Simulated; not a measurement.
Geometry relaxation of Cu₂Sn₂₂O₄₈ (part 1 of 3)

- system: Cu₂Sn₂₂O₄₈ (defect cell, 72 atoms in the cell)
- method: DFT, PBEsol, PAW, plane waves

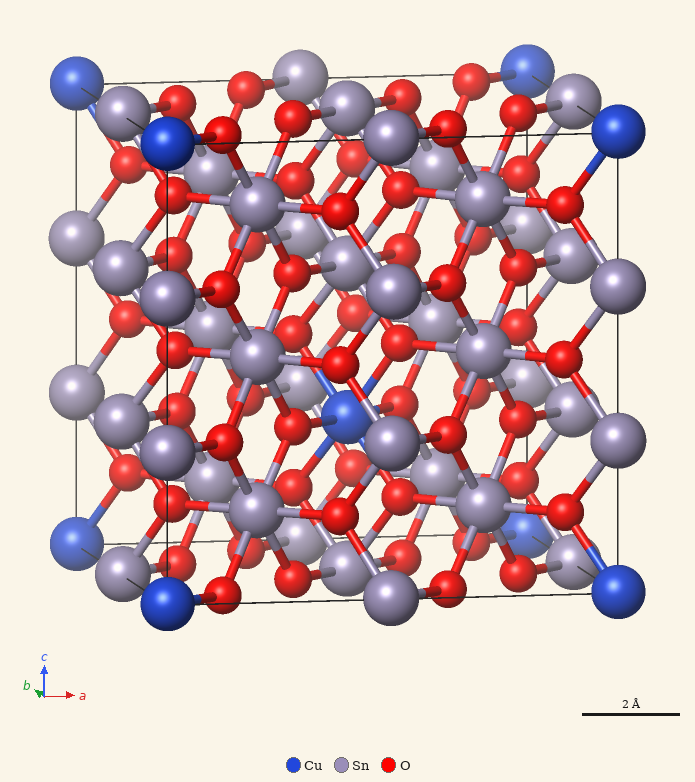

**Figure 1.** The structure as given in the input (ball-and-stick view of the cell of the calculation, seen slightly off an axis). Near neighbours in the crystal (not all of them lie inside the picture): Cu has 6 O at 2.01 to 2.12 Å; Sn has 6 O at 2.00 to 2.16 Å; O has 1 Cu at 2.01 to 2.12 Å and 2 Sn at 2.01 to 2.14 Å; O has 3 Sn at 2.00 to 2.16 Å.

**Results in brief**

```csv
quantity,value
outcome,converged
electrons treated,634
free energy,−170982.6589 eV
Fermi energy,8.703 eV
net moment of the cell,3.94 μB
largest force (length of the vector) at the end,0.028 eV/Å
hardware,"1 × NVIDIA H100 80GB HBM3, 4 threads of AMD EPYC, 41 GiB of memory available, shared host"
wall time,8.8 s (CPU time 14 s)
peak memory,1.4 GiB
```

**Remarks**

The k-point mesh is coarse for a cell of this size, so the results may not be converged.

**Input file**
```yaml
crystal:
  lattice:
    - [9.538092, 0.000000, 0.000000]
    - [0.000000, 9.538092, 0.000000]
    - [0.000000, 0.000000, 9.636303]
  atoms:
    - { symbol: Cu, position: [0.000912, 0.997672, 0.003004], spin: 2 }
    - { symbol: Cu, position: [0.501809, 0.498420, 0.330483], spin: 2 }
    - { symbol: Sn, position: [0.000977, 0.999137, 0.331365] }
    - { symbol: Sn, position: [0.000469, 0.998433, 0.666387] }
    - { symbol: Sn, position: [0.002794, 0.500092, 0.002303] }
    - { symbol: Sn, position: [0.000097, 0.500656, 0.333607] }
    - { symbol: Sn, position: [0.997780, 0.500517, 0.666928] }
    - { symbol: Sn, position: [0.497780, 0.003272, 0.002033] }
    - { symbol: Sn, position: [0.500047, 0.002454, 0.337767] }
    - { symbol: Sn, position: [0.503106, 0.000974, 0.667856] }
    - { symbol: Sn, position: [0.500208, 0.499933, 0.001155] }
    - { symbol: Sn, position: [0.501210, 0.501331, 0.663560] }
    - { symbol: Sn, position: [0.250377, 0.255467, 0.166579] }
    - { symbol: Sn, position: [0.251576, 0.249733, 0.500416] }
    - { symbol: Sn, position: [0.251635, 0.251917, 0.831427] }
    - { symbol: Sn, position: [0.251305, 0.750808, 0.168951] }
    - { symbol: Sn, position: [0.251907, 0.751208, 0.497692] }
    - { symbol: Sn, position: [0.250140, 0.752543, 0.835351] }
    - { symbol: Sn, position: [0.753248, 0.253602, 0.164641] }
    - { symbol: Sn, position: [0.753634, 0.252975, 0.499539] }
    - { symbol: Sn, position: [0.751013, 0.250727, 0.829925] }
    - { symbol: Sn, position: [0.751568, 0.749395, 0.163676] }
    - { symbol: Sn, position: [0.748529, 0.750653, 0.499514] }
    - { symbol: Sn, position: [0.750811, 0.749276, 0.833423] }
    - { symbol: O, position: [0.154578, 0.154086, 0.997359] }
    - { symbol: O, position: [0.157851, 0.152234, 0.329758] }
    - { symbol: O, position: [0.151342, 0.155631, 0.662124] }
    - { symbol: O, position: [0.153668, 0.649307, 0.000553] }
    - { symbol: O, position: [0.153051, 0.652327, 0.331730] }
    - { symbol: O, position: [0.146551, 0.653668, 0.670394] }
    - { symbol: O, position: [0.654403, 0.154641, 0.997589] }
    - { symbol: O, position: [0.654677, 0.154480, 0.332783] }
    - { symbol: O, position: [0.652798, 0.153229, 0.662796] }
    - { symbol: O, position: [0.653927, 0.652977, 0.999561] }
    - { symbol: O, position: [0.647320, 0.651258, 0.334250] }
    - { symbol: O, position: [0.652883, 0.654124, 0.665149] }
    - { symbol: O, position: [0.349244, 0.345932, 0.002273] }
    - { symbol: O, position: [0.348450, 0.343559, 0.333652] }
    - { symbol: O, position: [0.347340, 0.345830, 0.666599] }
    - { symbol: O, position: [0.345249, 0.844330, 0.000070] }
    - { symbol: O, position: [0.344386, 0.845780, 0.331493] }
    - { symbol: O, position: [0.348212, 0.846697, 0.666309] }
    - { symbol: O, position: [0.848643, 0.343742, 0.001621] }
    - { symbol: O, position: [0.847962, 0.344946, 0.336380] }
    - { symbol: O, position: [0.849158, 0.346911, 0.665891] }
    - { symbol: O, position: [0.845679, 0.846401, 0.004024] }
    - { symbol: O, position: [0.846952, 0.845958, 0.333428] }
    - { symbol: O, position: [0.849013, 0.844236, 0.667995] }
    - { symbol: O, position: [0.093019, 0.405794, 0.164878] }
    - { symbol: O, position: [0.099376, 0.403224, 0.498594] }
    - { symbol: O, position: [0.095368, 0.402560, 0.835140] }
    - { symbol: O, position: [0.094425, 0.902418, 0.167381] }
    - { symbol: O, position: [0.095362, 0.906280, 0.500534] }
    - { symbol: O, position: [0.098010, 0.907922, 0.835386] }
    - { symbol: O, position: [0.598351, 0.403494, 0.166874] }
    - { symbol: O, position: [0.597876, 0.406945, 0.500564] }
    - { symbol: O, position: [0.600462, 0.405701, 0.833425] }
    - { symbol: O, position: [0.595284, 0.900867, 0.164035] }
    - { symbol: O, position: [0.600280, 0.901954, 0.500615] }
    - { symbol: O, position: [0.599938, 0.906137, 0.835647] }
    - { symbol: O, position: [0.403831, 0.098669, 0.169572] }
    - { symbol: O, position: [0.404654, 0.098510, 0.498382] }
    - { symbol: O, position: [0.404080, 0.098935, 0.832162] }
    - { symbol: O, position: [0.401506, 0.597729, 0.166885] }
    - { symbol: O, position: [0.400674, 0.596929, 0.500668] }
    - { symbol: O, position: [0.405261, 0.597153, 0.833557] }
    - { symbol: O, position: [0.902936, 0.097473, 0.165788] }
    - { symbol: O, position: [0.899670, 0.095418, 0.497731] }
    - { symbol: O, position: [0.902760, 0.097694, 0.833153] }
    - { symbol: O, position: [0.902925, 0.594369, 0.169403] }
    - { symbol: O, position: [0.899596, 0.596431, 0.502147] }
    - { symbol: O, position: [0.906349, 0.598423, 0.834553] }
  symmetry: { detect: false }
kpoints:
  mp_grid: { grid: [1, 1, 1], shift: [0.25, 0.25, 0.25] }
hamiltonian:
  xc: pbesol
magnetization:
  spin_polarized: true
scf:
  occupations: { method: fermi_dirac, width: 0.01 }
relax:
  f_tol: 0.03
  max_steps: 80
  escape_saddle: false
  adjacent_minimum: "off"
output:
  forces: true
  eigenvalues: true
  populations: true
```

Run as:
```bash
dft run in.yaml --threads 4 --pin off --max-ram 38950MiB --runs-dir r --events-out ev --progress --plain --backend cuda --devices 0, --max-vram 37GiB
```

**The program's output**
```
Pseudopotentials: kind: paw
Functional definition: PBEsol
  exchange = pbesol_x
  correlation = pbesol_c
Crystal: 72 atoms, lattice volume = 876.665 Å³
Basis set: ecut = 420 eV, 17113 PW (Γ), exchange–correlation on 128×128×144 points (8 copies of the dense FFT grid, shifted against one another)
Bands: 391, of which v1, the nominal top of the filled ones, is band 317 counted from 1 (316 counted from 0)
Symmetry: 1 space group operations
k-points: 1
Non-local potential: Cu, projectors of the file, l = 0: 3, l = 1: 2, l = 2: 3, l = 3: 1
Non-local potential: Sn, projectors of the file, l = 0: 2, l = 1: 2, l = 2: 2, l = 3: 2
Non-local potential: O, projectors of the file, l = 0: 2, l = 1: 2, l = 2: 1
PAW form: soft (Blöchl's): semilocal exchange-correlation on the pseudo side does not see the compensation charge
PAW frozen core: Cu, regenerated for the run's functional, and the local potential with it (the file was generated under x = pbe(κ = 0.804, μ = 0.2195149727645171), c = pbe(β = 0.06672455060314922))
PAW frozen core: Sn, regenerated for the run's functional, and the local potential with it (the file was generated under x = pbe(κ = 0.804, μ = 0.2195149727645171), c = pbe(β = 0.06672455060314922))
PAW frozen core: O, regenerated for the run's functional, and the local potential with it (the file was generated under x = pbe(κ = 0.804, μ = 0.2195149727645171), c = pbe(β = 0.06672455060314922))
PAW one-centre angular grid: Cu, 590 points (default); XC on 64 Gauss nodes
PAW one-centre angular grid: Sn, 590 points (default); XC on 64 Gauss nodes
PAW one-centre angular grid: O, 110 points (default); XC on 64 Gauss nodes
Initial density: superposition of atomic densities (chi_scale 0.1, normalization cell, long waves kept (reshape's long-wave potential 0.04 eV rms))
Starting moments: Σ|m| = 4 μB on 2 of 72 sites
Initial wavefunctions: pseudopotential atomic-orbital guess
Functional: x = pbesol(κ = 0.804, μ = 0.12345679012345678), c = pbesol(β = 0.046)
SCF iter   1: F=—  HF=-170988.716887 eV  |F-HF|=—  |Δ(HF+E_count)|=         —  Δρ=5.48e-2 (↑5.48e-2 ↓4.08e-2)  dr2=3.85e1  dr2_m=5.26e0  M=2.000 μB ∫|m|=2.382 μB  β_m=0.30  ethr=3.10e-3  ⟨swp⟩=5.0  Hψ=2808  notcnv=0  defer=48
preconditioner: auto → Resta (q_TF=auto, 2.585 Å⁻¹)  ε∞=3.7  [insulator: Δε(μ)=0.042 eV  Ē_g=19.150 eV  σ=0.010 eV  W_gap=0.78  n_scr=250 (ndim 8)  ℏωp=31.2 eV  f_vac=0.000  D(μ)=20.37/eV (n_scr^D=122)  ε∞_Penn≈3.7]
spin=Collinear: Resta preconditioning applied to the charge; magnetization (m = ρ↑ − ρ↓) channel mixes plain (no charge-response kernel on spin).
SCF iter   2: F=—  HF=-170985.069637 eV  |F-HF|=—  |Δ(HF+E_count)|=    3.65e0  Δρ=4.61e-2 (↑2.76e-2 ↓4.61e-2)  dr2=1.96e1  dr2_m=4.95e0  M=3.994 μB ∫|m|=4.035 μB  β_m=0.30  ethr=3.10e-3  ⟨swp⟩=2.0  Hψ=1160  notcnv=0  defer=138
SCF iter   3: F=—  HF=-170984.027726 eV  |F-HF|=—  |Δ(HF+E_count)|=    1.04e0  Δρ=4.41e-2 (↑4.41e-2 ↓2.24e-2)  dr2=2.69e1  dr2_m=1.95e0  M=2.000 μB ∫|m|=2.632 μB  β_m=0.30  ethr=3.09e-3  ⟨swp⟩=2.0  Hψ=1287  notcnv=0  defer=138
SCF iter   4: F=—  HF=-170984.818232 eV  |F-HF|=—  |Δ(HF+E_count)|=   7.91e-1  Δρ=6.51e-2 (↑4.42e-2 ↓6.51e-2)  dr2=1.13e2  dr2_m=2.95e0  M=2.000 μB ∫|m|=2.440 μB  β_m=0.30  ethr=3.09e-3  ⟨swp⟩=2.0  Hψ=1543  notcnv=0  defer=137
SCF iter   5: F=—  HF=-170981.909400 eV  |F-HF|=—  |Δ(HF+E_count)|=    2.91e0  Δρ=2.13e-2 (↑9.89e-3 ↓2.13e-2)  dr2=3.85e0  dr2_m=1.18e0  M=3.916 μB ∫|m|=3.985 μB  β_m=0.30  ethr=3.09e-3  ⟨swp⟩=2.0  Hψ=1285  notcnv=0  defer=137
SCF iter   6: F=—  HF=-170981.720345 eV  |F-HF|=—  |Δ(HF+E_count)|=   1.89e-1  Δρ=1.16e-2 (↑1.04e-2 ↓1.16e-2)  dr2=2.22e0  dr2_m=4.21e-1  M=3.094 μB ∫|m|=3.231 μB  β_m=0.30  ethr=6.07e-4  ⟨swp⟩=2.5  Hψ=992  notcnv=0  defer=134
SCF iter   7: F=—  HF=-170981.677126 eV  |F-HF|=—  |Δ(HF+E_count)|=   4.32e-2  Δρ=8.01e-3 (↑5.38e-3 ↓8.01e-3)  dr2=4.48e-1  dr2_m=2.68e-1  M=3.967 μB ∫|m|=4.083 μB  β_m=0.30  ethr=3.51e-4  ⟨swp⟩=2.0  Hψ=662  notcnv=0  defer=134
SCF iter   8: F=—  HF=-170981.707617 eV  |F-HF|=—  |Δ(HF+E_count)|=   3.05e-2  Δρ=4.32e-3 (↑2.86e-3 ↓4.32e-3)  dr2=2.05e-1  dr2_m=7.43e-2  M=3.721 μB ∫|m|=3.869 μB  β_m=0.30  ethr=7.06e-5  ⟨swp⟩=2.0  Hψ=755  notcnv=0  defer=134
Mixer restart at iter 8: flushing history
spin-set hold released at iteration 8 (site moments contracting): the magnetisation degrees of freedom join the quasi-Newton model from the next iteration; the mixer history was flushed
SCF iter   9: F=—  HF=-170981.799753 eV  |F-HF|=—  |Δ(HF+E_count)|=   9.21e-2  Δρ=1.06e-2 (↑1.06e-2 ↓3.58e-3)  dr2=1.80e0  dr2_m=2.22e-1  M=3.995 μB ∫|m|=4.169 μB  β_m=0.16  ethr=3.24e-5  ⟨swp⟩=2.0  Hψ=1292  notcnv=0  defer=134  recentre
SCF iter  10: F=—  HF=-170981.729771 eV  |F-HF|=—  |Δ(HF+E_count)|=   7.00e-2  Δρ=4.29e-3 (↑2.89e-3 ↓4.29e-3)  dr2=3.69e-1  dr2_m=4.97e-2  M=3.808 μB ∫|m|=3.971 μB  β_m=0.03  ethr=3.24e-5  ⟨swp⟩=2.0  Hψ=1417  notcnv=0  defer=134
SCF iter  11: F=—  HF=-170981.726147 eV  |F-HF|=—  |Δ(HF+E_count)|=   3.62e-3  Δρ=3.81e-3 (↑3.81e-3 ↓3.16e-3)  dr2=5.71e-2  dr2_m=8.36e-2  M=3.982 μB ∫|m|=4.151 μB  β_m=0.26  ethr=3.24e-5  ⟨swp⟩=1.5  Hψ=778  notcnv=0  defer=134
SCF iter  12: F=—  HF=-170981.758314 eV  |F-HF|=—  |Δ(HF+E_count)|=   3.22e-2  Δρ=4.00e-3 (↑4.00e-3 ↓1.86e-3)  dr2=1.10e-1  dr2_m=5.26e-2  M=3.993 μB ∫|m|=4.204 μB  β_m=0.19  ethr=9.01e-6  ⟨swp⟩=2.0  Hψ=1072  notcnv=0  defer=134
SCF iter  13: F=—  HF=-170981.770318 eV  |F-HF|=—  |Δ(HF+E_count)|=   1.20e-2  Δρ=2.83e-3 (↑2.83e-3 ↓1.23e-3)  dr2=6.03e-2  dr2_m=2.43e-2  M=4.002 μB ∫|m|=4.253 μB  β_m=0.26  ethr=9.01e-6  ⟨swp⟩=2.0  Hψ=1287  notcnv=0  defer=134
SCF iter  14: F=—  HF=-170981.777424 eV  |F-HF|=—  |Δ(HF+E_count)|=   7.11e-3  Δρ=2.79e-3 (↑2.79e-3 ↓5.35e-4)  dr2=7.23e-2  dr2_m=1.86e-2  M=4.003 μB ∫|m|=4.280 μB  β_m=0.39  ethr=9.01e-6  ⟨swp⟩=2.0  Hψ=658  notcnv=0  defer=134
SCF iter  15: F=—  HF=-170981.780041 eV  |F-HF|=—  |Δ(HF+E_count)|=   2.62e-3  Δρ=2.79e-3 (↑2.79e-3 ↓4.62e-4)  dr2=8.02e-2  dr2_m=1.77e-2  M=4.005 μB ∫|m|=4.281 μB  β_m=0.56  ethr=9.01e-6  ⟨swp⟩=1.5  Hψ=649  notcnv=0  defer=134
SCF iter  16: F=—  HF=-170981.782729 eV  |F-HF|=—  |Δ(HF+E_count)|=   2.69e-3  Δρ=2.40e-3 (↑2.40e-3 ↓4.75e-4)  dr2=6.33e-2  dr2_m=1.25e-2  M=4.002 μB ∫|m|=4.282 μB  β_m=0.52  ethr=9.01e-6  ⟨swp⟩=1.5  Hψ=649  notcnv=0  defer=134
SCF iter  17: F=—  HF=-170981.784015 eV  |F-HF|=—  |Δ(HF+E_count)|=   1.29e-3  Δρ=1.97e-3 (↑1.97e-3 ↓4.05e-4)  dr2=4.44e-2  dr2_m=8.84e-3  M=4.003 μB ∫|m|=4.287 μB  β_m=0.18  ethr=9.01e-6  ⟨swp⟩=1.5  Hψ=648  notcnv=0  defer=134
SCF iter  18: F=—  HF=-170981.784838 eV  |F-HF|=—  |Δ(HF+E_count)|=   8.22e-4  Δρ=1.23e-3 (↑1.23e-3 ↓6.17e-4)  dr2=8.26e-3  dr2_m=5.26e-3  M=4.003 μB ∫|m|=4.286 μB  β_m=0.50  ethr=7.00e-6  ⟨swp⟩=1.5  Hψ=648  notcnv=0  defer=134
SCF iter  19: F=—  HF=-170981.773687 eV  |F-HF|=—  |Δ(HF+E_count)|=   1.12e-2  Δρ=1.34e-3 (↑1.34e-3 ↓4.62e-4)  dr2=3.71e-2  dr2_m=2.52e-3  M=4.006 μB ∫|m|=4.299 μB  β_m=0.65  ethr=1.30e-6  ⟨swp⟩=2.0  Hψ=1286  notcnv=0  defer=134
SCF iter  20: F=—  HF=-170981.772889 eV  |F-HF|=—  |Δ(HF+E_count)|=   7.97e-4  Δρ=6.47e-4 (↑6.47e-4 ↓2.89e-4)  dr2=8.50e-3  dr2_m=7.72e-4  M=4.005 μB ∫|m|=4.298 μB  β_m=0.63  ethr=1.30e-6  ⟨swp⟩=2.0  Hψ=1180  notcnv=0  defer=134
relax step   1: F+E_penalty+E_count = -170981.77268937 eV  Δ(F+E_penalty+E_count) = +0.000e0 eV  max|allowed force component| = 1.326e0 eV/Å  Δτ_max = 0.0000 Å  (27 SCF iters, dr2 threshold 2.25e-5 eV, accepted)
Initial density: handed on by an earlier stage of this run
Starting moments: Σ|m| = 4 μB on 2 of 72 sites; this step starts from the density that it was given
Initial wavefunctions: those handed on with the density
preconditioner: auto → Resta (q_TF=auto, 2.585 Å⁻¹)  ε∞=3.8  [insulator: Δε(μ)=0.072 eV  Ē_g=18.731 eV  σ=0.010 eV  W_gap=0.95  n_scr=250 (ndim 8)  ℏωp=31.2 eV  f_vac=0.030  D(μ)=5.30/eV (n_scr^D=18)  ε∞_Penn≈3.8]
spin=Collinear: Resta preconditioning applied to the charge; magnetization (m = ρ↑ − ρ↓) channel mixes plain (no charge-response kernel on spin).
```
